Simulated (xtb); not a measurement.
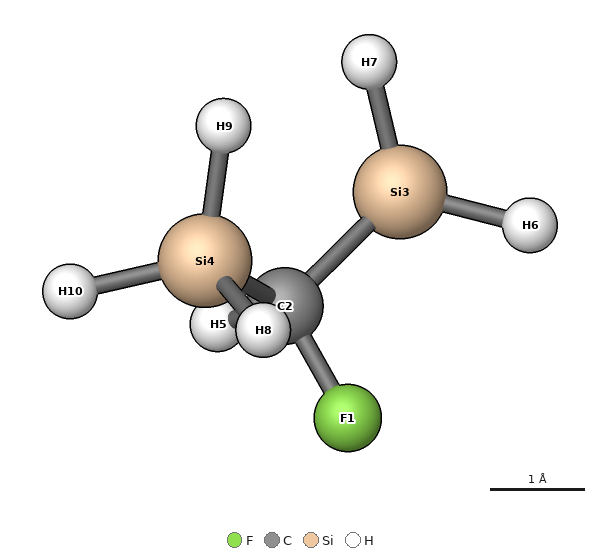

*The structure (ball-and-stick view, seen at a tilt; atoms are numbered from 1 in the order of the input).*

Bond lengths as drawn: C–F 1.39 Å, C–H 1.10 Å, C–Si 1.83 to 1.87 Å and H–Si 1.44 to 1.48 Å.

## CH6FSi2: calculation of the molecule and its ions (part 1 of 2)

The run: calculation of the molecule and its ions of CH6FSi2, multiplicity 2, SMILES FC([SiH2])[SiH3]. Method and program: GFN2-xTB (xtb 6.7.1).

## Output
```
* xtb version 6.7.1
   ID    Z sym.   atoms
    1    9 F      1
    2    6 C      2
    3   14 Si     3, 4
    4    1 H      5-10

           -------------------------------------------------
          |                Calculation Setup                |
           -------------------------------------------------

          program call               : xtb --dipole --gfn 2 -u 1 --vea -- embedded.xyz
          coordinate file            : embedded.xyz
          omp threads                :                     1

           -------------------------------------------------
          |                 G F N 2 - x T B                 |
           -------------------------------------------------

      * Hamiltonian:
        H0-scaling (s, p, d)           1.850000    2.230000    2.230000
        zeta-weighting                 0.500000
      * Dispersion:
        s8                             2.700000
        a1                             0.520000
        a2                             5.000000
        s9                             5.000000
      * Repulsion:
        kExp                           1.500000    1.000000
        rExp                           1.000000
      * Coulomb:
        alpha                          2.000000
        third order                    shell-resolved
        anisotropic                    true
        a3                             3.000000
        a5                             4.000000
        cn-shift                       1.200000
        cn-exp                         4.000000
        max-rad                        5.000000

          ...................................................
          :                      SETUP                      :
          :.................................................:
          :  # basis functions                  34          :
          :  # atomic orbitals                  32          :
          :  # shells                           16          :
          :  # electrons                        25          :
          :  max. iterations                   250          :
          :  Hamiltonian                  GFN2-xTB          :
          :  restarted?                      false          :
          :  GBSA solvation                  false          :
          :  PC potential                    false          :
          :  electronic temp.          300.0000000     K    :
          :  accuracy                    1.0000000          :
          :  -> integral cutoff          0.2500000E+02      :
          :  -> integral neglect         0.1000000E-07      :
          :  -> SCF convergence          0.1000000E-05 Eh   :
          :  -> wf. convergence          0.1000000E-03 e    :
          :  Broyden damping             0.4000000          :
          :  net charge                          0          :
          :  unpaired electrons                  1          :
          ...................................................

 iter      E             dE          RMSdq      gap      omega  full diag
   1    -13.3193159 -0.133193E+02  0.614E+00    2.69       0.0  T
   2    -13.4009816 -0.816657E-01  0.368E+00    1.75       1.0  T
   3    -13.4028825 -0.190095E-02  0.212E+00    2.23       1.0  T
   4    -13.4031923 -0.309824E-03  0.698E-01    1.99       1.0  T
   5    -13.4035269 -0.334562E-03  0.287E-01    2.09       1.0  T
   6    -13.4035699 -0.430070E-04  0.132E-01    2.03       1.0  T
   7    -13.4035938 -0.239152E-04  0.715E-02    2.04       1.0  T
   8    -13.4035974 -0.357464E-05  0.141E-02    2.05       2.2  T
   9    -13.4035974  0.415738E-07  0.955E-03    2.05       3.3  T
  10    -13.4035975 -0.140919E-06  0.247E-03    2.05      12.8  T
  11    -13.4035975 -0.524887E-08  0.554E-04    2.05      57.1  T
  12    -13.4035975 -0.163809E-09  0.252E-04    2.05     125.5  T

   *** convergence criteria satisfied after 12 iterations ***

         #    Occupation            Energy/Eh            Energy/eV
      -------------------------------------------------------------
         1        2.0000           -0.7971525             -21.6916
       ...           ...                  ...                  ...
         7        2.0000           -0.4860803             -13.2269
         8        2.0000           -0.4455772             -12.1248
         9        2.0000           -0.4375700             -11.9069
        10        2.0000           -0.4331722             -11.7872
        11        2.0000           -0.4200911             -11.4313
        12        2.0000           -0.3984418             -10.8422
        13        1.0000           -0.2772073              -7.5432 (HOMO)
        14                         -0.2019744              -5.4960 (LUMO)
        15                         -0.1938952              -5.2762
        16                         -0.1886023              -5.1321
        17                         -0.1651840              -4.4949
        18                         -0.1531489              -4.1674
       ...                                ...                  ...
        32                          0.7571775              20.6038
      -------------------------------------------------------------
                  HL-Gap            0.0752329 Eh            2.0472 eV
             Fermi-level           -0.2887077 Eh           -7.8561 eV

 SCC (total)                   0 d,  0 h,  0 min,  0.012 sec
 SCC setup                      ...        0 min,  0.000 sec (  1.438%)
 Dispersion                     ...        0 min,  0.000 sec (  0.632%)
 classical contributions        ...        0 min,  0.000 sec (  0.248%)
 integral evaluation            ...        0 min,  0.002 sec ( 15.467%)
 iterations                     ...        0 min,  0.006 sec ( 51.656%)
 molecular gradient             ...        0 min,  0.003 sec ( 28.498%)
 printout                       ...        0 min,  0.000 sec (  1.825%)

         :::::::::::::::::::::::::::::::::::::::::::::::::::::
         ::                     SUMMARY                     ::
         :::::::::::::::::::::::::::::::::::::::::::::::::::::
         :: total energy             -13.301091858495 Eh    ::
         :: gradient norm              0.061531260729 Eh/a0 ::
         :: HOMO-LUMO gap              2.047190919539 eV    ::
         ::.................................................::
         :: SCC energy               -13.403592474448 Eh    ::
         :: -> isotropic ES            0.033251473629 Eh    ::
         :: -> anisotropic ES          0.001135487139 Eh    ::
         :: -> anisotropic XC         -0.000148194905 Eh    ::
         :: -> dispersion             -0.006634224723 Eh    ::
         :: repulsion energy           0.102500615954 Eh    ::
         :: add. restraining           0.000000000000 Eh    ::
         :: total charge               0.000000000000 e     ::
         :::::::::::::::::::::::::::::::::::::::::::::::::::::

           -------------------------------------------------
          |        vertical delta SCC EA calculation        |
           -------------------------------------------------

 iter      E             dE          RMSdq      gap      omega  full diag
   1    -13.5242354 -0.135242E+02  0.657E+00    2.05       0.0  T
   2    -13.5543316 -0.300962E-01  0.469E+00    0.26       1.0  T
   3    -13.5590726 -0.474105E-02  0.370E+00    1.76       1.0  T
   4    -13.5748437 -0.157710E-01  0.149E+00    1.09       1.0  T
   5    -13.5777070 -0.286334E-02  0.105E+00    1.23       1.0  T
   6    -13.5782046 -0.497553E-03  0.811E-01    1.34       1.0  T
   7    -13.5797847 -0.158010E-02  0.382E-01    1.63       1.0  T
   8    -13.5815234 -0.173871E-02  0.408E-01    2.01       1.0  T
   9    -13.5799281  0.159532E-02  0.610E-01    1.68       1.0  T
  10    -13.5861681 -0.624002E-02  0.752E-01    2.69       1.0  T
  11    -13.5854407  0.727319E-03  0.717E-01    2.60       1.0  T
  12    -13.5843419  0.109888E-02  0.648E-01    2.49       1.0  T
  13    -13.5784691  0.587282E-02  0.656E-01    1.55       1.0  T
  14    -13.5770389  0.143011E-02  0.811E-01    1.40       1.0  T
  15    -13.5794064 -0.236742E-02  0.576E-01    1.69       1.0  T
  16    -13.5823462 -0.293982E-02  0.577E-01    2.19       1.0  T
  17    -13.5892180 -0.687177E-02  0.912E-01    3.04       1.0  T
  18    -13.5938056 -0.458769E-02  0.112E+00    3.41       1.0  T
  19    -13.5917299  0.207573E-02  0.103E+00    3.26       1.0  T
  20    -13.5896964  0.203353E-02  0.936E-01    3.09       1.0  T
  21    -13.5872313  0.246506E-02  0.816E-01    2.85       1.0  T
  22    -13.5843600  0.287136E-02  0.671E-01    2.50       1.0  T
  23    -13.5824952  0.186475E-02  0.588E-01    2.22       1.0  T
  24    -13.5801474  0.234784E-02  0.554E-01    1.82       1.0  T
  25    -13.5782904  0.185700E-02  0.653E-01    1.54       1.0  T
  26    -13.5779735  0.316874E-03  0.683E-01    1.50       1.0  T
  27    -13.5790693 -0.109576E-02  0.595E-01    1.65       1.0  T
  28    -13.5808592 -0.178993E-02  0.550E-01    1.94       1.0  T
  29    -13.5839282 -0.306904E-02  0.660E-01    2.44       1.0  T
  30    -13.5865693 -0.264110E-02  0.800E-01    2.77       1.0  T
  31    -13.5899898 -0.342051E-02  0.975E-01    3.11       1.0  T
  32    -13.5955586 -0.556880E-02  0.122E+00    3.53       1.0  T
  33    -13.6087049 -0.131463E-01  0.167E+00    4.19       1.0  T
  34    -13.6512515 -0.425466E-01  0.258E+00    4.97       1.0  T
  35    -13.6860681 -0.348166E-01  0.306E+00    5.07       1.0  T
  36    -13.7112453 -0.251772E-01  0.335E+00    5.08       1.0  T
  37    -13.7638979 -0.526526E-01  0.379E+00    5.08       1.0  T
  38    -13.7566027  0.729524E-02  0.374E+00    5.08       1.0  T
  39    -13.7932866 -0.366839E-01  0.399E+00    5.07       1.0  T
  40    -13.7704774  0.228092E-01  0.384E+00    5.08       1.0  T
  41    -13.7827061 -0.122287E-01  0.392E+00    5.07       1.0  T
  42    -13.7716031  0.111030E-01  0.384E+00    5.08       1.0  T
  43    -13.7666279  0.497517E-02  0.380E+00    5.08       1.0  T
  44    -13.7287708  0.378571E-01  0.348E+00    5.10       1.0  T
  45    -13.7223609  0.640990E-02  0.342E+00    5.10       1.0  T
  46    -13.7351297 -0.127688E-01  0.354E+00    5.10       1.0  T
  47    -13.7402955 -0.516575E-02  0.358E+00    5.10       1.0  T
  48    -13.7397081  0.587421E-03  0.357E+00    5.10       1.0  T
  49    -13.7392556  0.452418E-03  0.358E+00    5.10       1.0  T
  50    -13.7297097  0.954591E-02  0.350E+00    5.09       1.0  T
  51    -13.6965984  0.331114E-01  0.319E+00    5.07       1.0  T
  52    -13.6593353  0.372630E-01  0.273E+00    4.99       1.0  T
  53    -13.6223210  0.370144E-01  0.207E+00    4.59       1.0  T
  54    -13.5945630  0.277580E-01  0.126E+00    3.48       1.0  T
  55    -13.5824783  0.120847E-01  0.686E-01    2.26       1.0  T
  56    -13.5787356  0.374263E-02  0.621E-01    1.62       1.0  T
  57    -13.5766187  0.211689E-02  0.810E-01    1.40       1.0  T
  58    -13.5718816  0.473712E-02  0.144E+00    1.29       1.0  T
  59    -13.5605149  0.113667E-01  0.288E+00    1.67       1.0  T
  60    -13.5638433 -0.332838E-02  0.251E+00    1.54       1.0  T
  61    -13.5504719  0.133714E-01  0.389E+00    2.04       1.0  T
  62    -13.5441931  0.627883E-02  0.455E+00    2.31       1.0  T
  63    -13.5437487  0.444388E-03  0.460E+00    2.32       1.0  T
  64    -13.5426871  0.106161E-02  0.467E+00    2.36       1.0  T
  65    -13.5413567  0.133036E-02  0.479E+00    2.41       1.0  T
  66    -13.5385639  0.279283E-02  0.503E+00    2.51       1.0  T
  67    -13.5387291 -0.165203E-03  0.502E+00    2.50       1.0  T
  68    -13.5397068 -0.977714E-03  0.494E+00    2.47       1.0  T
  69    -13.5313968  0.830998E-02  0.562E+00    2.75       1.0  T
  70    -13.5333762 -0.197943E-02  0.546E+00    2.68       1.0  T
  71    -13.5366764 -0.330014E-02  0.519E+00    2.57       1.0  T
  72    -13.5300777  0.659866E-02  0.572E+00    2.79       1.0  T
  73    -13.5311748 -0.109711E-02  0.563E+00    2.75       1.0  T
  74    -13.5320304 -0.855614E-03  0.556E+00    2.73       1.0  T
  75    -13.5293443  0.268618E-02  0.577E+00    2.81       1.0  T
  76    -13.5296546 -0.310285E-03  0.574E+00    2.80       1.0  T
  77    -13.5292385  0.416037E-03  0.578E+00    2.82       1.0  T
  78    -13.5279659  0.127265E-02  0.587E+00    2.85       1.0  T
  79    -13.5281229 -0.157022E-03  0.586E+00    2.85       1.0  T
  80    -13.5287181 -0.595258E-03  0.580E+00    2.82       1.0  T
  81    -13.5228723  0.584582E-02  0.619E+00    2.98       1.0  T
  82    -13.5220680  0.804321E-03  0.619E+00    2.98       1.0  T
  83    -13.5180708  0.399719E-02  0.634E+00    3.03       1.0  T
  84    -13.5060877  0.119832E-01  0.698E+00    3.29       1.0  T
  85    -13.5003501  0.573759E-02  0.725E+00    3.40       1.0  T
  86    -13.4984780  0.187210E-02  0.735E+00    3.44       1.0  T
  87    -13.4992062 -0.728194E-03  0.731E+00    3.43       1.0  T
  88    -13.5001520 -0.945884E-03  0.729E+00    3.42       1.0  T
  89    -13.5015039 -0.135188E-02  0.724E+00    3.40       1.0  T
  90    -13.5042793 -0.277537E-02  0.713E+00    3.35       1.0  T
  91    -13.5115194 -0.724010E-02  0.678E+00    3.20       1.0  T
  92    -13.5192309 -0.771155E-02  0.641E+00    3.05       1.0  T
  93    -13.5245976 -0.536662E-02  0.618E+00    2.95       1.0  T
  94    -13.5295884 -0.499087E-02  0.594E+00    2.84       1.0  T
  95    -13.5342038 -0.461539E-02  0.570E+00    2.74       1.0  T
  96    -13.5370560 -0.285218E-02  0.555E+00    2.68       1.0  T
  97    -13.5385499 -0.149387E-02  0.548E+00    2.64       1.0  T
  98    -13.5393563 -0.806407E-03  0.544E+00    2.62       1.0  T
  99    -13.5402522 -0.895946E-03  0.538E+00    2.60       1.0  T
 100    -13.5422501 -0.199786E-02  0.527E+00    2.55       1.0  T
 101    -13.5464358 -0.418574E-02  0.499E+00    2.43       1.0  T
 102    -13.5521964 -0.576060E-02  0.455E+00    2.24       1.0  T
 103    -13.5582463 -0.604987E-02  0.399E+00    2.00       1.0  T
 104    -13.5643429 -0.609660E-02  0.328E+00    1.72       1.0  T
 105    -13.5701425 -0.579959E-02  0.240E+00    1.43       1.0  T
 106    -13.5750835 -0.494098E-02  0.142E+00    1.23       1.0  T
 107    -13.5806936 -0.561009E-02  0.112E+00    1.99       1.0  T
 108    -13.5836055 -0.291199E-02  0.124E+00    2.49       1.0  T
 109    -13.5834998  0.105711E-03  0.125E+00    2.48       1.0  T
 110    -13.6370145 -0.535146E-01  0.201E+00    4.95       1.0  T
```

The xtb run behind this (10 atoms in its input) needed 1.2 s (wall time) on one thread of Intel Xeon Platinum 8488C (Sapphire Rapids). The host was shared with other jobs.
